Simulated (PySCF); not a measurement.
Geometry relaxation of C2H10HfO3Si2

C2H10HfO3Si2 ((Me)2Hf(OSiH2)2O), computed with PBE0-D3(BJ)/def2-SVP geometry optimisation, gas phase (PySCF 2.14.0).

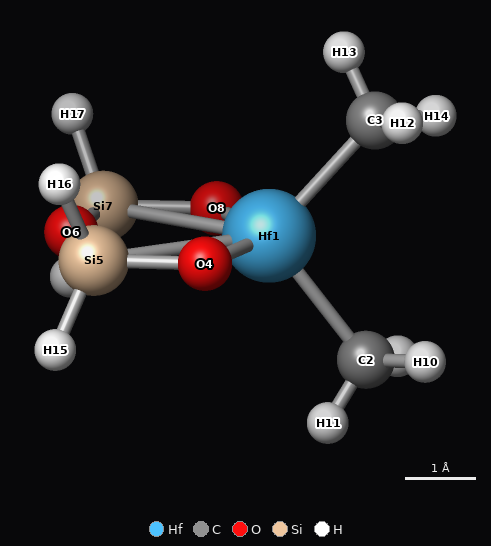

The input geometry (ball-and-stick view, seen at a tilt; atoms are numbered from 1 in the order of the input). Sticks mark near contacts. Bond lengths as drawn: C–H 1.07 to 1.17 Å, C–Hf 2.28 to 2.30 Å, Hf–O 1.88 to 1.96 Å, Hf–Si 2.91 to 2.95 Å, H–Si 1.42 to 1.48 Å and O–Si 1.62 to 1.66 Å.

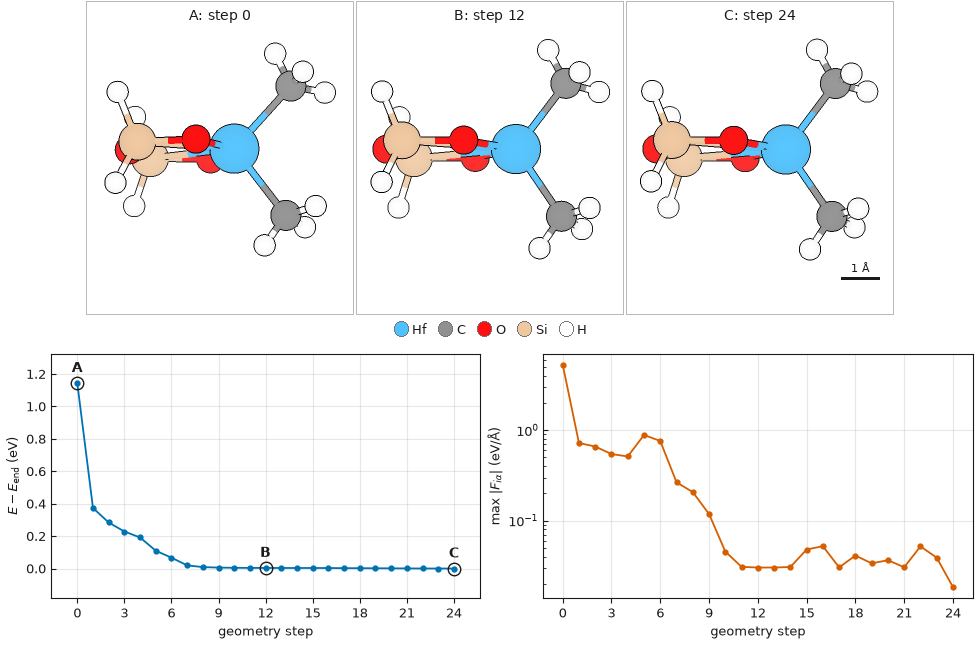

Frames of the relaxation (ball-and-stick view, seen at a tilt) above the curves, on which the letters mark them (steps are counted from 0).

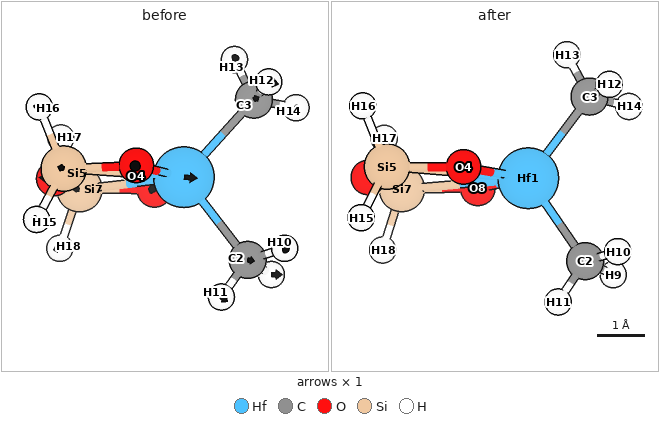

Before (left) and after (right) the relaxation, at one scale (ball-and-stick view, seen at a tilt). The black arrows give the displacements, at true length. Over 24 geometry steps the energy falls by 1.144 eV. Largest force component: 5.3 eV/Å at the start, 0.018 eV/Å at the end. O6 moves most after the best rigid fit: 0.34 Å. Largest moves by element: O 0.34 Å, Hf 0.31 Å, H 0.26 Å, C 0.17 Å, Si 0.17 Å. Among the contacts that change: Hf1–Si5 2.915 → 3.313 Å, Hf1–Si7 2.945 → 3.314 Å, Hf1–O8 1.878 → 1.954 Å, Hf1–C2 2.300 → 2.225 Å. Among the angles that change: O4–Hf1–O8 128.3° → 99.9°, Hf1–O4–Si5 108.8° → 132.3°, O4–Hf1–Si7 97.8° → 78.1°. (Atoms are counted from 1 in the order of the input.)

These pictures come from the run below.

### Input file
```
{"job": {"xc": "PBE0", "basis": "def2-SVP", "d3": "d3bj", "grid": 1, "maxiter": 30, "shake": 0.03, "kind": "geom"}, "charge": 0, "multiplicity": 1}
Hf    -0.115890     0.432020     0.029030
C     -0.530340     1.800750    -1.772230
C     -0.795600     1.764460     1.747620
O      1.827690     0.208540     0.119560
Si     2.173440    -1.372000     0.057660
O      0.783540    -2.268900    -0.016550
Si    -0.841880    -2.419600    -0.097260
O     -1.435180    -0.898030    -0.097960
H     -1.577930     1.878830    -1.999950
H     -0.196830     2.844830    -1.575820
H      0.009570     1.440600    -2.620090
H      0.054070     2.517720     2.040210
H     -0.970470     1.197710     2.652060
H     -1.717000     2.341450     1.638220
H      2.932150    -1.643760    -1.112620
H      2.837500    -1.666290     1.350620
H     -1.292550    -3.100600     1.076480
H     -1.200610    -3.040770    -1.341250
```

The first line tells a small driver script what to run in PySCF; the rest is the geometry in Å.

Launch command:
```bash
OMP_NUM_THREADS=1 python <driver script> task.json out
```

### The program's output
```
step   0  E = -934.16629334  max force = 0.103420
step   1  E = -934.19459184  max force = 0.014051
step   2  E = -934.19788016  max force = 0.012842
step   3  E = -934.19992987  max force = 0.010607
step   4  E = -934.20128406  max force = 0.009969
step   5  E = -934.20427818  max force = 0.017235
step   6  E = -934.20586417  max force = 0.014796
step   7  E = -934.20760781  max force = 0.005167
step   8  E = -934.20799846  max force = 0.004024
step   9  E = -934.20810680  max force = 0.002302
step  10  E = -934.20815933  max force = 0.000885
step  11  E = -934.20818215  max force = 0.000599
step  12  E = -934.20819306  max force = 0.000588
step  13  E = -934.20819998  max force = 0.000589
step  14  E = -934.20820457  max force = 0.000596
step  15  E = -934.20820272  max force = 0.000931
step  16  E = -934.20821100  max force = 0.001015
step  17  E = -934.20823986  max force = 0.000592
step  18  E = -934.20825141  max force = 0.000798
step  19  E = -934.20826625  max force = 0.000655
step  20  E = -934.20828306  max force = 0.000711
step  21  E = -934.20830115  max force = 0.000593
step  22  E = -934.20831528  max force = 0.001009
step  23  E = -934.20832070  max force = 0.000756
step  24  E = -934.20833051  max force = 0.000358
optimisation converged
```

### Trajectory as extended XYZ (Å, eV, eV/Å), 6 of the 25 frames kept, from step=0 to step=24
```
18
Properties=species:S:1:pos:R:3:forces:R:3 step=0 energy=-25419.95961
Hf   -0.1159    0.4320    0.0290   -0.5221   5.3181  -0.0393
C    -0.5303    1.8008   -1.7722    0.6088   0.1413   2.0025
C    -0.7956    1.7645    1.7476    1.9773   0.8743  -0.1487
O     1.8277    0.2085    0.1196   -0.2312   0.4363  -0.1246
Si    2.1734   -1.3720    0.0577    1.3792  -0.7452   1.3662
O     0.7835   -2.2689   -0.0165    0.5054   0.3860  -0.0030
Si   -0.8419   -2.4196   -0.0973   -0.6935  -0.6229  -0.2063
O    -1.4352   -0.8980   -0.0980   -1.5326  -1.1824  -0.1129
H    -1.5779    1.8788   -1.9999   -0.9867  -0.1741  -0.2690
H    -0.1968    2.8448   -1.5758    0.1254  -0.3441   0.0753
H     0.0096    1.4406   -2.6201    0.5581  -0.3831  -1.1814
H     0.0541    2.5177    2.0402   -1.2932  -1.0944  -0.5812
H    -0.9705    1.1977    2.6521    0.0020  -0.6535   0.7423
H    -1.7170    2.3415    1.6382   -0.2556   0.2374  -0.4621
H     2.9322   -1.6438   -1.1126    0.7966  -0.4573  -1.0889
H     2.8375   -1.6663    1.3506    0.1631  -0.3813  -0.0332
H    -1.2926   -3.1006    1.0765   -0.3762  -0.7130   0.8958
H    -1.2006   -3.0408   -1.3413   -0.2248  -0.6422  -0.8316
18
Properties=species:S:1:pos:R:3:forces:R:3 step=5 energy=-25420.99324
Hf   -0.2640    0.6710    0.0130    0.2538   0.0996   0.0673
C    -0.5657    1.8980   -1.8042   -0.0694   0.1457  -0.0237
C    -0.7717    1.9157    1.7750   -0.0675   0.0863  -0.2297
O     1.5975    0.0764    0.1204    0.2373   0.0329  -0.0394
Si    2.2124   -1.4765    0.1073   -0.3120   0.4526   0.2460
O     0.8454   -2.3925    0.0376    0.4746  -0.8863  -0.0740
Si   -0.7892   -2.5485   -0.0552   -0.0735   0.3270   0.1527
O    -1.3322   -0.9716   -0.0513   -0.1954  -0.1822  -0.0837
H    -1.6356    1.9695   -2.0654   -0.1013   0.0383   0.0119
H    -0.2045    2.9321   -1.6404   -0.0086  -0.0215   0.0181
H    -0.0566    1.5255   -2.7051    0.1147  -0.0897  -0.0902
H    -0.0424    2.7184    1.9911   -0.0300  -0.0722  -0.0087
H    -0.9347    1.3383    2.6950   -0.0078  -0.0467   0.1751
H    -1.7329    2.4038    1.5207   -0.0394   0.0737   0.0935
H     3.0749   -1.7049   -1.0704    0.0414  -0.0178  -0.1794
H     2.9509   -1.7780    1.3617    0.0000   0.0386   0.0145
H    -1.2690   -3.2775    1.1407   -0.1123  -0.0301   0.0966
H    -1.1388   -3.2821   -1.2925   -0.1048   0.0517  -0.1469
18
Properties=species:S:1:pos:R:3:forces:R:3 step=10 energy=-25421.09885
Hf   -0.2660    0.7036    0.0078    0.0255   0.0327   0.0103
C    -0.5743    1.9136   -1.8325   -0.0071  -0.0199   0.0000
C    -0.7930    1.9502    1.7736   -0.0347   0.0014  -0.0280
O     1.5652    0.0290    0.1134   -0.0020  -0.0455   0.0073
Si    2.1866   -1.5175    0.1230   -0.0091  -0.0171  -0.0217
O     0.9119   -2.5836    0.0545   -0.0402   0.0450   0.0049
Si   -0.7493   -2.5709   -0.0369    0.0120  -0.0200  -0.0167
O    -1.2554   -0.9832   -0.0439    0.0357  -0.0109   0.0035
H    -1.6456    2.0094   -2.0897    0.0022   0.0100   0.0053
H    -0.1860    2.9390   -1.6797   -0.0017   0.0031  -0.0056
H    -0.0652    1.5064   -2.7240   -0.0019  -0.0014   0.0032
H    -0.0334    2.7321    1.9589    0.0043  -0.0036   0.0050
H    -0.9194    1.3888    2.7156    0.0127  -0.0049   0.0021
H    -1.7495    2.4745    1.5807    0.0028   0.0013   0.0142
H     3.0433   -1.7209   -1.0756    0.0086   0.0120   0.0091
H     2.9413   -1.7493    1.3825    0.0034   0.0086   0.0010
H    -1.3024   -3.2714    1.1523   -0.0050   0.0083   0.0023
H    -1.1652   -3.2327   -1.3021   -0.0053   0.0009   0.0040
18
Properties=species:S:1:pos:R:3:forces:R:3 step=14 energy=-25421.10008
Hf   -0.2430    0.7224    0.0127   -0.0103  -0.0133  -0.0127
C    -0.5536    1.9292   -1.8290    0.0111   0.0176   0.0054
C    -0.7624    1.9435    1.7986    0.0229   0.0022   0.0283
O     1.5733    0.0049    0.1128   -0.0059   0.0307   0.0018
Si    2.1659   -1.5510    0.1074    0.0179  -0.0038   0.0132
O     0.8684   -2.5871    0.0283    0.0186  -0.0303  -0.0108
Si   -0.7905   -2.5457   -0.0613   -0.0068   0.0074   0.0105
O    -1.2565   -0.9466   -0.0550   -0.0258   0.0175  -0.0045
H    -1.6277    2.0486   -2.0639    0.0000  -0.0060   0.0011
H    -0.1401    2.9482   -1.7006    0.0070  -0.0036  -0.0009
H    -0.0730    1.4985   -2.7253   -0.0085  -0.0016  -0.0025
H     0.0114    2.7073    2.0028   -0.0041   0.0055  -0.0048
H    -0.8715    1.3470    2.7220   -0.0016   0.0015  -0.0050
H    -1.7159    2.4857    1.6514   -0.0028  -0.0078  -0.0110
H     3.0285   -1.7540   -1.0868   -0.0114  -0.0086  -0.0052
H     2.9152   -1.8058    1.3661   -0.0063  -0.0059   0.0007
H    -1.3590   -3.2374    1.1258    0.0031  -0.0020  -0.0022
H    -1.2260   -3.1908   -1.3283    0.0029   0.0007  -0.0014
18
Properties=species:S:1:pos:R:3:forces:R:3 step=19 energy=-25421.10176
Hf   -0.1785    0.7423    0.0240    0.0032   0.0031   0.0011
C    -0.4453    1.9981   -1.7927   -0.0078  -0.0143  -0.0033
C    -0.6017    1.9542    1.8401   -0.0222  -0.0168  -0.0241
O     1.5831   -0.1026    0.0984    0.0064  -0.0321  -0.0169
Si    2.0641   -1.6981    0.0637   -0.0292   0.0119  -0.0074
O     0.6973   -2.6415   -0.0267   -0.0142   0.0337   0.0198
Si   -0.9559   -2.4738   -0.0942    0.0037  -0.0063  -0.0089
O    -1.3132   -0.8460   -0.0590    0.0243  -0.0200   0.0091
H    -1.5186    2.2050   -1.9648    0.0038   0.0178   0.0007
H     0.0601    2.9771   -1.6926    0.0034   0.0010   0.0037
H    -0.0610    1.5288   -2.7157    0.0081  -0.0013   0.0009
H     0.1898    2.6972    2.0485    0.0044   0.0012  -0.0047
H    -0.7209    1.3423    2.7517    0.0060   0.0078   0.0111
H    -1.5457    2.5164    1.7046    0.0032   0.0089   0.0142
H     2.8963   -1.9445   -1.1435    0.0131   0.0019   0.0044
H     2.7969   -2.0274    1.3145    0.0084   0.0006  -0.0033
H    -1.5568   -3.1450    1.0883   -0.0073   0.0019   0.0025
H    -1.4466   -3.0655   -1.3670   -0.0074   0.0011   0.0012
18
Properties=species:S:1:pos:R:3:forces:R:3 step=24 energy=-25421.10350
Hf   -0.1593    0.7396    0.0083   -0.0167  -0.0054   0.0093
C    -0.3646    2.0023   -1.8116    0.0085   0.0035   0.0021
C    -0.4965    2.0014    1.8077    0.0122   0.0184   0.0007
O     1.5648   -0.1795    0.0648   -0.0024   0.0070  -0.0029
Si    1.9744   -1.7942    0.0605    0.0177  -0.0062   0.0026
O     0.5670   -2.6781    0.0170   -0.0048  -0.0063   0.0094
Si   -1.0784   -2.4441   -0.0375    0.0027   0.0040  -0.0033
O    -1.3599   -0.8019   -0.0285   -0.0055   0.0030  -0.0143
H    -1.4143    2.3042   -1.9850   -0.0010  -0.0027   0.0004
H     0.2217    2.9346   -1.6976    0.0003  -0.0015  -0.0045
H    -0.0121    1.5136   -2.7371   -0.0061  -0.0030  -0.0005
H     0.3323    2.7193    1.9547   -0.0017  -0.0006   0.0019
H    -0.5999    1.4333    2.7489    0.0034  -0.0087  -0.0054
H    -1.4200    2.6005    1.6898   -0.0018  -0.0054   0.0014
H     2.7797   -2.1038   -1.1508   -0.0066   0.0013  -0.0021
H     2.7169   -2.1272    1.3049   -0.0038   0.0021   0.0024
H    -1.6966   -3.0670    1.1626    0.0024   0.0014   0.0020
H    -1.6116   -3.0359   -1.2932    0.0032  -0.0010   0.0009
```

### Key numbers

- outcome: converged
- total energy: −934.208331 hartree
- dipole moment: 0.49 D
- point group: C2
- hardware: 1 CPU thread, shared host
- wall time: 11 min
- peak memory: 0.83 GiB

Hardware used: one thread of Arm Neoverse V1. The machine was shared with other jobs.
